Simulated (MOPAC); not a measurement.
# CH5BrOSiZn (SMILES O[CH2][Zn][SiH2]Br), step by step, part 2 of 2

MOPAC 23.2.5. The steps go on from the part before.

## (5) Base: a saddle-point search at AM1 (run 4)

The input, ch5brosizn.mop:

```
am1 gnorm=0.1 ts cycles=150 aux(precision=9) threads=1
CH5BrOSiZn ts

O      0.338196 1    -2.198117 1     2.497381 1
C      0.577433 1    -1.977045 1     1.115305 1
Zn    -0.138523 1    -0.506725 1     0.024599 1
Si    -0.301860 1     1.267400 1    -1.239235 1
Br    -1.446797 1     2.595767 1    -2.643634 1
H     -0.612816 1    -2.314808 1     2.606948 1
H      1.687639 1    -1.785394 1     1.059999 1
H      0.327837 1    -2.906524 1     0.537039 1
H     -0.364154 1     1.645682 1    -3.256439 1
H      0.974478 1     1.574959 1    -0.556295 1
```

Run with:

```console
mopac ch5brosizn.mop
```

ch5brosizn.out:

```text
MOPAC v23.2.5
AM1 CALCULATION RESULTS
[...]
 *  GNORM      - EXIT WHEN GRADIENT NORM DROPS BELOW 0.100
[...]
           Empirical Formula: C H5 O Zn Si Br  =    10 atoms
      MOLECULAR POINT GROUP   :   C1
[...]
 CYCLE:     1 TIME:   0.082 TIME LEFT:  2.00D  GRAD.:    15.904 HEAT:  20.23224
[...]
 CYCLE:   140 TIME:   0.004 TIME LEFT:  2.00D  GRAD.:     0.075 HEAT:  19.72465
[...]
     SCF FIELD WAS ACHIEVED
[...]
          FINAL HEAT OF FORMATION =         19.72465 KCAL/MOL =      82.52794 KJ/MOL
          COSMO AREA              =        156.42 SQUARE ANGSTROMS
          COSMO VOLUME            =        142.07 CUBIC ANGSTROMS
          GRADIENT NORM           =          0.07540          =       0.02384 PER ATOM
          IONIZATION POTENTIAL    =          8.416959 EV
          HOMO LUMO ENERGIES (EV) =         -8.417 -1.479
          NO. OF FILLED LEVELS    =         14
          MOLECULAR WEIGHT        =        206.4194         POINT GROUP:  C1
[...]
                             CARTESIAN COORDINATES
   1    O        0.066205627    -2.497474802     2.297970995
   2    C        0.694653525    -1.764129745     1.263433728
   3   Zn       -0.095036193    -0.303554146     0.214102493
   4   Si       -0.215501089     1.176175648    -1.379879094
   5   Br       -1.427828637     2.630745640    -2.615448736
   6    H       -0.716726158    -2.911183191     1.916667381
   7    H        1.558329597    -1.247661169     1.772092991
   8    H        1.092989445    -2.469551633     0.480305603
   9    H       -1.406312672     1.093921018    -2.956869625
  10    H        1.188714737     0.739859315    -1.572601011
           Empirical Formula: C H5 O Zn Si Br  =    10 atoms
[...]
              NET ATOMIC CHARGES AND DIPOLE CONTRIBUTIONS
  ATOM NO.   TYPE          CHARGE      No. of ELECS.   s-Pop       p-Pop
    1          O          -0.298198        6.2982     1.87004     4.42816
    2          C          -0.272244        4.2722     1.25813     3.01412
    3         Zn           0.495464        1.5045     0.83050     0.67404
    4         Si          -0.712353        4.7124     0.78105     3.93131
    5         Br           0.069902        6.9301     1.95051     4.97958
    6          H           0.185482        0.8145     0.81452
    7          H           0.099178        0.9008     0.90082
    8          H           0.054549        0.9455     0.94545
    9          H           0.336660        0.6633     0.66334
   10          H           0.041559        0.9584     0.95844
 DIPOLE           X         Y         Z       TOTAL
 POINT-CHG.    -2.618     0.102    -3.008     3.989
 HYBRID         0.501     0.971    -0.516     1.208
 SUM           -2.117     1.073    -3.524     4.249
[...]
 * JOB ENDED NORMALLY *
[...]
```

It took 0.71 s on 1 thread of Arm Neoverse N1, shared host.

The path in brief:

```tsv
step	energy from the first frame kept (eV)	largest force (eV/Å)
0	0.0000	0.3916
6	-0.0155	0.1012
12	-0.0162	0.0756
18	-0.0170	0.0359
24	-0.0176	0.0299
30	-0.0182	0.0299
36	-0.0191	0.0474
42	-0.0196	0.1305
48	-0.0203	0.0494
54	-0.0208	0.0787
60	-0.0208	0.0716
66	-0.0211	0.0502
72	-0.0216	0.0313
78	-0.0219	0.0599
84	-0.0219	0.0335
90	-0.0219	0.0782
96	-0.0217	0.0826
102	-0.0217	0.0741
108	-0.0220	0.0437
114	-0.0220	0.0125
120	-0.0220	0.0056
126	-0.0220	0.0047
132	-0.0220	0.0179
138	-0.0220	0.0024
139	-0.0220	0.0018
```

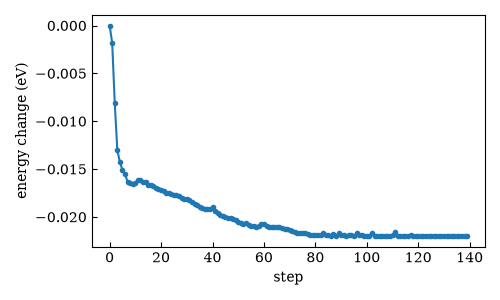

Energy along the run.

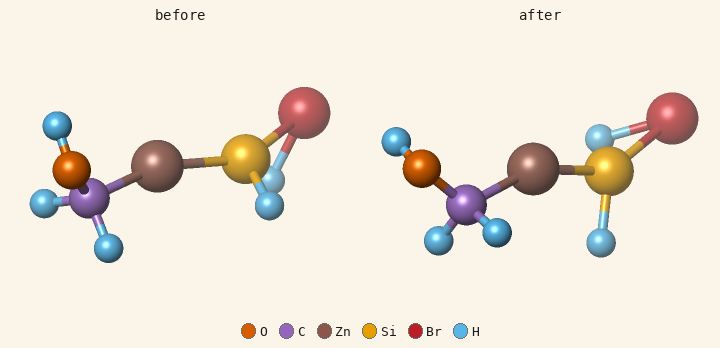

Before and after, at one scale.

After the run. Bond lengths: O1–C2 1.415 Å, C2–Zn3 1.964 Å, Zn3–Si4 2.178 Å, Si4–Br5 2.261 Å, O1–H6 0.964 Å, C2–H7 1.128 Å, C2–H8 1.127 Å, Br5–H9 1.574 Å, Si4–H10 1.483 Å. Some angles: O1–C2–Zn3 126.7°, C2–Zn3–Si4 156.7°, Zn3–Si4–Br5 150.1°, O1–C2–H7 104.3°, O1–C2–H8 109.9°, Zn3–C2–H7 102.0°, Zn3–C2–H8 103.7°, C2–O1–H6 107.1°, Zn3–Si4–H10 81.0°, Br5–Si4–H10 128.8°.

## (6) Base: the harmonic vibrations at AM1 (run 5)

The input, run.mop:

```
AM1 SINGLET FORCE AUX(PRECISION=6) T=10M THREADS=1
CH5BrOSiZn frequencies

O      0.066206 1    -2.497475 1     2.297971 1
C      0.694654 1    -1.764130 1     1.263434 1
Zn    -0.095036 1    -0.303554 1     0.214102 1
Si    -0.215501 1     1.176176 1    -1.379879 1
Br    -1.427829 1     2.630746 1    -2.615449 1
H     -0.716726 1    -2.911183 1     1.916667 1
H      1.558330 1    -1.247661 1     1.772093 1
H      1.092989 1    -2.469552 1     0.480306 1
H     -1.406313 1     1.093921 1    -2.956870 1
H      1.188715 1     0.739859 1    -1.572601 1
```

Run with:

```console
mopac run.mop
```

run.out:

```text
MOPAC v23.2.5
AM1 CALCULATION RESULTS
[...]
           Empirical Formula: C H5 O Zn Si Br  =    10 atoms
      MOLECULAR POINT GROUP   :   C1
[...]
 DIPOLE           X         Y         Z       TOTAL
 POINT-CHG.     1.089     2.600    -2.823     3.989
 HYBRID         1.103     0.172     0.463     1.208
 SUM            2.192     2.771    -2.360     4.249
          GRADIENT NORM =   0.09835
[...]
         ENERGY IS NOT MEANINGFULL. ZERO POINT ENERGY PRINTED
[...]
 FREQUENCY         -1085.20         Si 4 -- H  9         -51.4% (-98.0%)     78.8%
[...]
 FREQUENCY            30.79         O  1 -- C  2         +45.7% (999.0%)      0.1%
[...]
 FREQUENCY          2217.18         Si 4 -- H 10         +99.6% (100.0%)    100.0%
[...]
 FREQUENCY          2982.68         C  2 -- H  8         +72.3% ( 87.3%)     99.0%
[...]
 FREQUENCY          3039.50         C  2 -- H  7         +74.6% ( 85.3%)     99.0%
[...]
 FREQUENCY          3500.12         O  1 -- H  6         +99.5% ( 99.9%)    100.0%
[...]
           FORCE CONSTANT IN CARTESIAN COORDINATES (Millidynes/A)
    ATOM   CHEMICAL       X               Y               Z
   NUMBER   SYMBOL  FORCE CONSTANT  FORCE CONSTANT  FORCE CONSTANT
      1       O        8.801812        2.344139        5.929546
      2       C        8.653406        4.650559        7.196920
      3      Zn        1.884662        1.753087        0.332627
      4      Si        1.680923        3.637951        0.020553
      5      Br        0.439914        1.198198        0.673102
      6       H        1.713043        1.678833        4.606999
      7       H        1.239238        1.349905        3.909321
      8       H        1.415528        1.782948        3.179481
      9       H       -0.077935       -0.355210        1.788465
     10       H        0.503418        2.414505        0.059784
[...]
 * JOB ENDED NORMALLY *
[...]
```

Run time: 0.24 s. Hardware: 1 thread of Arm Neoverse N1, shared host.

## (7) Base: the intrinsic reaction coordinate at AM1 (path step 0.1 angstrom) (run 6)

The input, calc.mop:

```
AM1 X-PRIORITY=0.1 IRC=1* CYCLES=60 AUX(PRECISION=6) THREADS=1
CH5BrOSiZn, AM1

O 0.066206 1 -2.497475 1 2.297971 1
C 0.694654 1 -1.764130 1 1.263434 1
Zn -0.095036 1 -0.303554 1 0.214102 1
Si -0.215501 1 1.176176 1 -1.379879 1
Br -1.427829 1 2.630746 1 -2.615449 1
H -0.716726 1 -2.911183 1 1.916667 1
H 1.558330 1 -1.247661 1 1.772093 1
H 1.092989 1 -2.469552 1 0.480306 1
H -1.406313 1 1.093921 1 -2.956870 1
H 1.188715 1 0.739859 1 -1.572601 1
```

Run with:

```console
mopac calc.mop
```

calc.out:

```text
MOPAC v23.2.5
AM1 CALCULATION RESULTS
[...]
          CARTESIAN COORDINATES
    NO.       ATOM           X           Y           Z
     1         O          0.0662     -2.4975      2.2980
     2         C          0.6947     -1.7641      1.2634
     3        Zn         -0.0950     -0.3036      0.2141
     4        Si         -0.2155      1.1762     -1.3799
     5        Br         -1.4278      2.6307     -2.6154
     6         H         -0.7167     -2.9112      1.9167
     7         H          1.5583     -1.2477      1.7721
     8         H          1.0930     -2.4696      0.4803
     9         H         -1.4063      1.0939     -2.9569
    10         H          1.1887      0.7399     -1.5726
           Empirical Formula: C H5 O Zn Si Br  =    10 atoms
      MOLECULAR POINT GROUP   :   C1
[...]
 DIPOLE           X         Y         Z       TOTAL
 POINT-CHG.     1.089     2.599    -2.823     3.989
 HYBRID         1.103     0.172     0.462     1.208
 SUM            2.192     2.771    -2.360     4.249
          GRADIENT NORM =   0.11742
[...]
     POINT   POTENTIAL  +  ENERGY LOST   =   TOTAL      ERROR    REF%   MOVEMENT
       1      19.72465      0.00000         19.72465   0.00000     1   %  0.0000
[...]
     POINT   POTENTIAL  +  ENERGY LOST   =   TOTAL      ERROR    REF%   MOVEMENT
       1      19.72465      0.00000         19.72465   0.00000     1   %  0.0000
[...]
 * JOB ENDED NORMALLY *
[...]
```

Run time: 11 s. Hardware: 1 thread of Arm Neoverse N1, shared host.

The path in brief:

```tsv
step	energy from the first frame kept (eV)
0	0.0000
4	0.0024
8	0.0181
12	0.1085
16	0.3444
20	0.4431
24	0.0242
28	-0.5704
32	-1.0337
36	-1.3688
40	-1.5820
44	-1.6919
48	-1.7347
52	-1.7589
56	-1.7775
60	-1.7928
64	-1.8042
68	-1.8121
72	-1.8177
76	-1.8221
78	-1.8240
```

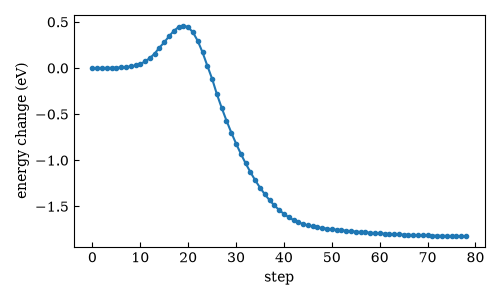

Energy along the run.

## (8) Results

This closing draws on all 2 parts.

| quantity | value |
| --- | --- |
| run 1, AM1: dipole moment | 1.11 D |
| run 1, AM1: HOMO energy | -9.24 eV |
| run 1, AM1: LUMO energy | -1.48 eV |
| run 1, AM1: HOMO–LUMO gap | 7.76 eV |
| run 1, AM1: heat of formation | -37.7 kcal/mol |
| base, run 2: dipole moment | 6.24 D |
| base, run 2: HOMO energy | -8.22 eV |
| base, run 2: LUMO energy | -1.35 eV |
| base, run 2: HOMO–LUMO gap | 6.88 eV |
| base, run 2: heat of formation | 9.2 kcal/mol |
| run 3, AM1: dipole moment | 4.84 D |
| run 3, AM1: HOMO energy | -8.30 eV |
| run 3, AM1: HOMO–LUMO gap | 6.82 eV |
| run 3, AM1: heat of formation | 20.2 kcal/mol |
| base, run 4: dipole moment | 4.25 D |
| base, run 4: HOMO energy | -8.42 eV |
| base, run 4: LUMO energy | -1.48 eV |
| base, run 4: HOMO–LUMO gap | 6.94 eV |
| base, run 4: heat of formation | 19.7 kcal/mol |
| base, run 5: heat of formation | 19.7 kcal/mol |
| base, run 5: lowest harmonic wavenumber | 1085i cm⁻¹ (imaginary) |
| base, run 5: highest harmonic wavenumber | 3500 cm⁻¹ |
| base, run 6: heat of formation | 19.7 kcal/mol |

What this shows: The optimisation (run 1, AM1) took 168 steps and changed the energy by -2.970 eV. Bonds broke or formed on the way. The optimisation (base, run 2) took 80 steps and changed the energy by -5.686 eV. 1 mode is imaginary (lowest 1085i cm⁻¹): a first-order saddle point.
